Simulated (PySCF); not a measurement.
**One shape, several levels: C4H6 (1,3-butadiene)**

We compute a comparison of 5 runs (HF/STO-3G, B3LYP/6-31G*, CAM-B3LYP/6-31G*, M06-2X/6-31G*, PBE0/6-31G*) of C4H6 (1,3-butadiene). 

Program for the calculation: PySCF 2.14.0.

1 further run of the same task is left out (set aside as unsound or not needed).

## Step 1: The system as given

C4H6 has 10 atoms, charge 0, and is taken as a singlet. SMILES: `C=CC=C`. The coordinates come from a PBE0-D4/def2-TZVP relaxation. This is one conformer, not always the lowest.

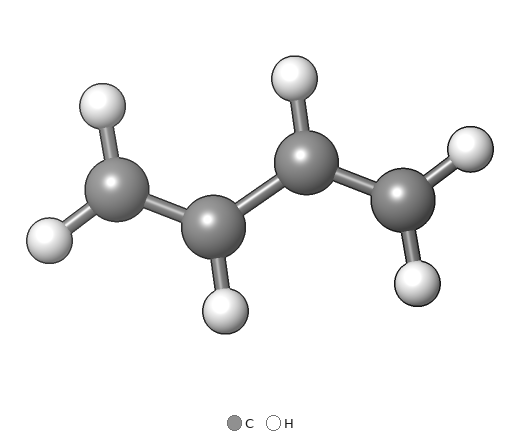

Viewed from a chosen angle; carbon grey, hydrogen white.

## Step 2: The energy at HF/STO-3G (run 1)

Input file input.py:

```python
from pyscf import gto, scf

molecule = gto.M(
    atom='''
C     -1.238700     0.817200    -1.071400
C     -0.552400     0.453400     0.010700
C      0.569100    -0.463500    -0.010200
C      1.255300    -0.827500     1.072000
H     -0.984700     0.433100    -2.054200
H     -2.072000     1.506400    -1.011400
H     -0.830800     0.855200     0.982800
H      0.847600    -0.865200    -0.982300
H      1.001000    -0.443600     2.054900
H      2.088600    -1.516600     1.012000
''',
    verbose=3,
    max_memory=1860,
    basis='sto-3g',
    spin=0,
    charge=0,
)

mf = scf.RHF(molecule)
mf.conv_tol = 1e-10
mf.kernel()
if not mf.converged:
    mf = mf.newton().run(mf.mo_coeff, mf.mo_occ)

e_final = mf.e_tot
print('E = %.10f Eh' % e_final)
```

Launch:

```console
$ OMP_NUM_THREADS=1 python input.py
```

Standard output:

```text
converged SCF energy = -153.018100850846
E = -153.0181008508 Eh
```

It took 0.51 s on 1 thread of Intel Xeon 6975P-C (Granite Rapids), shared host; peak memory 0.1 GiB.

## Step 3: The energy at B3LYP/6-31G(d) (spherical functions) (run 2)

Input file job.py:

```python
from pyscf import gto, dft

mol = gto.Mole()
mol.atom = [
    ('C', (-1.238700, 0.817200, -1.071400)),
    ('C', (-0.552400, 0.453400, 0.010700)),
    ('C', (0.569100, -0.463500, -0.010200)),
    ('C', (1.255300, -0.827500, 1.072000)),
    ('H', (-0.984700, 0.433100, -2.054200)),
    ('H', (-2.072000, 1.506400, -1.011400)),
    ('H', (-0.830800, 0.855200, 0.982800)),
    ('H', (0.847600, -0.865200, -0.982300)),
    ('H', (1.001000, -0.443600, 2.054900)),
    ('H', (2.088600, -1.516600, 1.012000)),
]
mol.max_memory = 1860
mol.basis = '6-31g*'
mol.spin = 0
mol.verbose = 3
mol.charge = 0
mol.build()

mf = dft.RKS(mol, xc='b3lyp')
mf.grids.level = 5
mf.conv_tol = 1e-10
mf.kernel()
if not mf.converged:
    mf = mf.newton().run(mf.mo_coeff, mf.mo_occ)

energy = mf.e_tot
print('E = %.10f Eh' % energy)
```

Launch:

```console
$ OMP_NUM_THREADS=1 python job.py
```

Standard output:

```text
converged SCF energy = -155.98857720895
E = -155.9885772089 Eh
```

It took 9.9 s on 1 thread of Intel Xeon 6975P-C (Granite Rapids), shared host; peak memory 0.35 GiB.

Runs 3 to 4 aren't shown in full; the table further down has their settings and results.

## Step 4: The energy at PBE0/6-31G(d) (spherical functions) (run 5)

Input file calc.py:

```python
from pyscf import gto, dft

system = gto.M(
    atom='''
C       -1.238700       0.817200      -1.071400
C       -0.552400       0.453400       0.010700
C        0.569100      -0.463500      -0.010200
C        1.255300      -0.827500       1.072000
H       -0.984700       0.433100      -2.054200
H       -2.072000       1.506400      -1.011400
H       -0.830800       0.855200       0.982800
H        0.847600      -0.865200      -0.982300
H        1.001000      -0.443600       2.054900
H        2.088600      -1.516600       1.012000
''',
    max_memory=1860,
    verbose=3,
    basis='6-31g*',
)

mf = dft.RKS(system)
mf.xc = 'pbe0'
mf.grids.level = 5
mf.conv_tol = 1e-10
mf.kernel()
if not mf.converged:
    mf = mf.newton().run(mf.mo_coeff, mf.mo_occ)

e_final = mf.e_tot
print('E = %.10f Eh' % e_final)
```

Launch:

```console
$ OMP_NUM_THREADS=1 python calc.py
```

Standard output:

```text
converged SCF energy = -155.786371776381
E = -155.7863717764 Eh
```

Run time: 10 s. Hardware: 1 thread of Intel Xeon 6975P-C (Granite Rapids), shared host; peak memory 0.35 GiB.

## Step 5: Overview of the runs

```tsv
run	level	integration grid	energy (Eh)	dipole moment (D)	HOMO energy (eV)	LUMO energy (eV)	wall time
1	HF/STO-3G	–	-153.018101	0.00	-7.20	6.65	0.51 s
2	B3LYP/6-31G* (spherical functions)	5	-155.988577	0.00	-6.25	-0.56	9.9 s
3	CAM-B3LYP/6-31G* (spherical functions)	5	-155.883741	0.00	-7.71	0.82	14 s
4	M06-2X/6-31G* (spherical functions)	5	-155.901400	0.00	-7.66	0.48	15 s
5	PBE0/6-31G* (spherical functions)	5	-155.786372	0.00	-6.52	-0.41	10 s
```

## Step 6: Results

| quantity | value |
| --- | --- |
| run 5: total energy | -155.78637 Eh |
| run 5: dipole moment | 0.00 D |
| run 5: HOMO energy | -6.52 eV |
| run 5: LUMO energy | -0.41 eV |
| run 5: HOMO–LUMO gap | 6.11 eV |

In words: The HOMO–LUMO gap runs from 5.69 eV (B3LYP/6-31G*) to 13.86 eV (HF/STO-3G). The two ends differ in method and basis. Totals of different functionals can't be ranked against each other. In run 1 the basis is minimal, so the values are rough. All runs together took 50 s, the longest 15 s.
